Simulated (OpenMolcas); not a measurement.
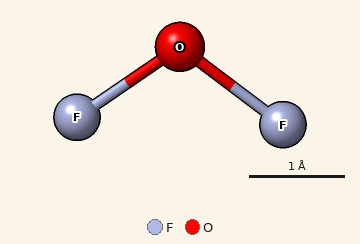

Fig. 1: The structure (ball-and-stick view, seen at a tilt). Bond lengths as drawn: F–O 1.37 Å.

Excited-state calculation of OF2 (part 1 of 4)

System: OF2 (oxygen difluoride), SMILES FOF.
Method: CASPT2/ANO-S-VDZP (OpenMolcas 26.06).

The geometry comes from this level: GFN2-xTB.

Input
```
&GATEWAY
Coord
3
bohr
F      1.80693722    -0.62461118     0.92766655
O      0.00137950     1.02971177     0.11351585
F     -1.80831672    -0.40510059    -1.04118240
Basis
ANO-S-VDZP
Group
NoSym
RICD
&SEWARD
&RASSCF
FileOrb
$CurrDir/step2.RasOrb
Spin
1
Nactel
4 0 0
Inactive
11
Ras2
4
CIRoot
3 3 1
OrbListing
Nothing
OrbAppear
Compact
&CASPT2
Multistate
all
Imaginary
0.2
&RASSI
NrOfJobIphs
1 all
IphNames
JOBMIX
EJob
```

Run on 1 thread of Arm Neoverse V1, 24 GiB of memory available, shared host.

Command:
```bash
export MOLCAS_MEM=1860
pymolcas step3.input > step3.log
```

Output
```
--- Start Module: gateway ---

                                              &GATEWAY

                       available to each process: 1.9 GB of memory, 1 thread

++    Symmetry information:
      ---------------------

                    Character Table for C1

                             E
                    a        1  x, y, xy, Rz, z, xz, Ry, yz, Rx, I
--

++    Basis set information:
      ----------------------

      Basis set label: F.ANO-S...3S2P1D.

      Electronic valence basis set:
      ------------------
      Associated Effective Charge   9.000000 au
      Associated Actual Charge      9.000000 au
      Nuclear Model: Point charge

      Shell  nPrim  nBasis  Cartesian Spherical Contaminant
         s      10       3        X
         p       6       2        X
         d       3       1                 X

      Basis set label: O.ANO-S...3S2P1D.

      Electronic valence basis set:
      ------------------
      Associated Effective Charge   8.000000 au
      Associated Actual Charge      8.000000 au
      Nuclear Model: Point charge

      Shell  nPrim  nBasis  Cartesian Spherical Contaminant
         s      10       3        X
         p       6       2        X
         d       3       1                 X

      Basis set label: F.ANO-S...3S2P1D.

      Electronic valence basis set:
      ------------------
      Associated Effective Charge   9.000000 au
      Associated Actual Charge      9.000000 au
      Nuclear Model: Point charge

      Shell  nPrim  nBasis  Cartesian Spherical Contaminant
         s      10       3        X
         p       6       2        X
         d       3       1                 X
--

++    Molecular structure info:
      -------------------------

                    ************************************************
                    **** Cartesian Coordinates / bohr, angstrom ****
                    ************************************************

     Center  Label                x              y              z                     x              y              z
        1      F1               1.806937      -0.624611       0.927667              0.956190      -0.330530       0.490900
        2      O2               0.001380       1.029712       0.113516              0.000730       0.544900       0.060070
        3      F3              -1.808317      -0.405101      -1.041182             -0.956920      -0.214370      -0.550970

                    ***************************************
                    *    InterNuclear Distances / bohr    *
                    ***************************************

               1 F1            2 O2            3 F3
    1 F1       0.000000
    2 O2       2.580633        0.000000
    3 F3       4.122452        2.582056        0.000000

                    *******************************************
                    *    InterNuclear Distances / angstrom    *
                    *******************************************

               1 F1            2 O2            3 F3
    1 F1       0.000000
    2 O2       1.365612        0.000000
    3 F3       2.181508        1.366365        0.000000

                    **************************************
                    *    Valence Bond Angles / degree    *
                    **************************************
                          Atom centers                 Phi
                      1 F1       2 O2       3 F3       105.98
--

            Nuclear Potential Energy             75.43338731 au

--- Stop Module: gateway /rc=_RC_ALL_IS_WELL_ ---

--- Start Module: seward ---

                                              &SEWARD

                       available to each process: 1.9 GB of memory, 1 thread

               SEWARD will generate:
                  Multipole Moment integrals up to order  2
                  Kinetic Energy integrals
                  Nuclear Attraction integrals (point charge)
                  One-Electron Hamiltonian integrals
                  Velocity integrals
                  Orbital angular momentum around ( -0.0001  -0.0573  -0.0063 )
                  Velocity quadrupole around ( -0.0001  -0.0573  -0.0063 )
                  RI decomposed two-electron repulsion integrals stored Cholesky style
                   - acCD auxiliary basis
                   - CD Threshold:   1.00E-04

                   Integrals are discarded if absolute value <: 1.00E-14
                   Integral cutoff threshold is set to       <: 1.00E-16

            Nuclear Potential Energy             75.43338731 au

      Basis set specifications :
      Symmetry species         a
      Basis functions           42

--- Stop Module: seward /rc=_RC_ALL_IS_WELL_ ---

--- Start Module: rasscf ---

                                              &RASSCF

                       available to each process: 1.9 GB of memory, 1 thread

      Header of the ONEINT file:
      --------------------------

      OrdInt status: non-squared

      Cartesian coordinates in angstrom:
      -----------------------------------------------------
      No.  Label        X            Y            Z
      -----------------------------------------------------
       1   F1         0.95619000  -0.33053000   0.49090000
       2   O2         0.00073000   0.54490000   0.06007000
       3   F3        -0.95692000  -0.21437000  -0.55097000
      -----------------------------------------------------
      Nuclear repulsion energy =   75.43338731

++    Wave function specifications:
      -----------------------------

      Number of closed shell electrons          22
      Number of electrons in active shells       4
      Max number of holes in RAS1 space          0
      Max nr of electrons in RAS3 space          0
      Number of inactive orbitals               11
      Number of active orbitals                  4
      Number of secondary orbitals              27
      Spin quantum number                      0.0
      State symmetry                             1
--

++    Orbital specifications:
      -----------------------

      Symmetry species                           1
                                                 a
      Frozen orbitals                            0
      Inactive orbitals                         11
      Active orbitals                            4
      RAS1 orbitals                              0
      RAS2 orbitals                              4
      RAS3 orbitals                              0
      Secondary orbitals                        27
      Deleted orbitals                           0
      Number of basis functions                 42
--

++    CI expansion specifications:
      ----------------------------

      Number of CSFs                            20
      Number of spin combinations               21
      Number of determinants                    36
      Number of root(s) required                 3
      Root chosen for geometry opt.              3
      CI roots used                              1     2     3
      weights                                0.333 0.333 0.333
      highest root included in the CI            3
      max. size of the explicit Hamiltonian     20
--

++    Optimization specifications:
      ----------------------------

      RASSCF algorithm: LK RI/DF
      Maximum number of macro iterations       200
      Maximum number of SX iterations          100
      Threshold for RASSCF energy            1.000E-08
      Threshold for max MO rotation          1.000E-01
      Threshold for max BLB element          1.000E-04
      Level shift parameter                  5.000E-01
      Make Quasi-Newton update
--

      The MO-coefficients are taken from the file:
      step2.RasOrb
      Title: RASSCF average (pseudo-natural) orbitals

      Total molecular charge    0.00

      ************************************************************************************************************************
      *                                            Wave function control section                                             *
      ************************************************************************************************************************

                                         RASSCF iterations: Energy and convergence statistics
                                         ----------------------------------------------------

          iter iter root      energy       change     param      element    value   shift minimum  type update hh:mm:ss
 Nr of preliminary CI iterations:   1
        1   1    3    0  -273.40462489    0.00E+00   1.06E-05    6  24 1 -4.63E-06   0.07   0.00    SX    NO    0:00:00
        2   1    3    0  -273.40462489   -1.47E-10  -7.39E-06   11  14 1 -3.44E-06   0.07   0.00    SX    NO    0:00:00
        3   1    3    0  -273.40462489   -4.66E-11  -5.33E-06   11  14 1 -2.39E-06   0.07   0.00    SX    NO    0:00:00
        4   1    3    0  -273.40462489   -2.48E-11  -3.88E-06   11  14 1 -1.84E-06   0.07   0.00    SX    NO    0:00:00
      Convergence after  4 iterations
        5   1    3    0  -273.40462489   -1.31E-11  -3.88E-06   11  14 1 -1.27E-06   0.07   0.00    SX    NO    0:00:00

      ************************************************************************************************************************
                                                      Wave function printout:
                       occupation of active orbitals, and spin coupling of open shells (u,d: Spin up or down)
      ************************************************************************************************************************

      Note: transformation to natural orbitals
      has been made, which may change the order of the CSFs.

      printout of CI-coefficients larger than  0.05 for root  1
      energy=    -273.568396
      conf/sym  1111     Coeff  Weight
             1  2200  -0.97358 0.94787
             4  u2d0   0.10601 0.01124
            12  0220   0.19368 0.03751

      printout of CI-coefficients larger than  0.05 for root  2
      energy=    -273.338151
      conf/sym  1111     Coeff  Weight
             2  2ud0   0.48092 0.23128
             3  2u0d  -0.84786 0.71886
             9  ud20   0.11033 0.01217
            15  uudd  -0.06410 0.00411
            18  0u2d  -0.17537 0.03076

      printout of CI-coefficients larger than  0.05 for root  3
      energy=    -273.307327
      conf/sym  1111     Coeff  Weight
             2  2ud0   0.84606 0.71583
             3  2u0d   0.48286 0.23315
             9  ud20   0.19573 0.03831
            18  0u2d   0.09339 0.00872

      Natural orbitals and occupation numbers for root  1
      sym 1:   1.920907   1.993379   0.081155   0.004559

      Natural orbitals and occupation numbers for root  2
      sym 1:   1.919448   1.000000   0.085235   0.995317

      Natural orbitals and occupation numbers for root  3
      sym 1:   1.959592   1.000000   1.000509   0.039900

      ************************************************************************************************************************
      *                                                    Final results                                                     *
      ************************************************************************************************************************

++    Final optimization conditions:
      ------------------------------

      Average CI energy                            -273.40462489
      RASSCF energy for state  3                   -273.30732733
      Super-CI energy                                -0.00000000
      RASSCF energy change                           -0.00000000
      Max change in MO coefficients               4.327E-06
      Max non-diagonal density matrix element    -3.884E-06
      Maximum BLB matrix element                 -1.266E-06
      (orbital pair  11,  14 in symmetry   1)
      Norm of electronic gradient            1.619E-01
--

      Final state energy(ies):
      ------------------------

::    RASSCF root number  1 Total energy:   -273.56839611
::    RASSCF root number  2 Total energy:   -273.33815125
::    RASSCF root number  3 Total energy:   -273.30732733
      Von Neumann Entropy (Root   1) =  0.26828

      Mulliken population analysis for root number:  1
      -----------------------------------------------

++    Molecular charges:
      ------------------

      Mulliken charges per centre
      ---------------------------

                F1      O2      F3
      Total    9.1133  7.7957  9.0909

      N-E     -0.1133  0.2043 -0.0909

      Total electronic charge=   26.000000

      Total            charge=   -0.000000
--

      Expectation values of various properties for root number:  1
      -----------------------------------------------------------

++    Molecular properties:
      ---------------------

      Charge (e):
                      =   -0.0000
      Dipole Moment (debye):
      Origin of the operator (angstrom)=   -0.0000   -0.0303   -0.0033
                   X= -7.7051E-02               Y=  3.3711E-01               Z= -5.5596E-03           Total=  3.4585E-01
      Quadrupole Moment (debye*angstrom):
      Origin of the operator (angstrom)=   -0.0000   -0.0303   -0.0033
                  XX= -1.5556E+01              XY=  1.0436E-01              XZ= -1.0332E-01              YY= -1.4930E+01
                  YZ=  1.0324E-01              ZZ= -1.5393E+01
      In traceless form (debye*angstrom)
                  XX= -3.9408E-01              XY=  1.5654E-01              XZ= -1.5498E-01              YY=  5.4439E-01
                  YZ=  1.5486E-01              ZZ= -1.5031E-01
--

      LoProp population analysis for root number:  1
      -----------------------------------------------

++    LoProp analysis:
      ----------------

++    Static properties:
      ------------------

      LoProp Charges per center

                   F1       O2       F3
      Nuclear      9.0000   8.0000   9.0000
      Electronic  -9.1171  -7.7847  -9.0982

      Total       -0.1171   0.2153  -0.0982
--

      Natural Bond Order analysis for root number:  1

++    Natural Bond Order analysis
      ---------------------------
      Based on LoProp computed density
      -------------------------------------------------------------------------------------
      Atom A       Atom B       Bond Order
      -------------------------------------------------------------------------------------
      NBO located      1.000 non-bonded electrons on atom F1
      NBO located      1.004 non-bonded electrons on atom F1
      NBO located      0.999 non-bonded electrons on atom O2
      NBO located      1.000 non-bonded electrons on atom F3
      NBO located      0.989 non-bonded electrons on atom F3
      The remaining    7.878 electrons are to be considered as diffuse
--

--

      Von Neumann Entropy (Root   2) =  1.25196

      Mulliken population analysis for root number:  2
      -----------------------------------------------

++    Molecular charges:
      ------------------
```

The OpenMolcas run behind this (3 atoms in its input) took 3.6 s on one thread of Arm Neoverse V1. The machine was shared with other jobs.
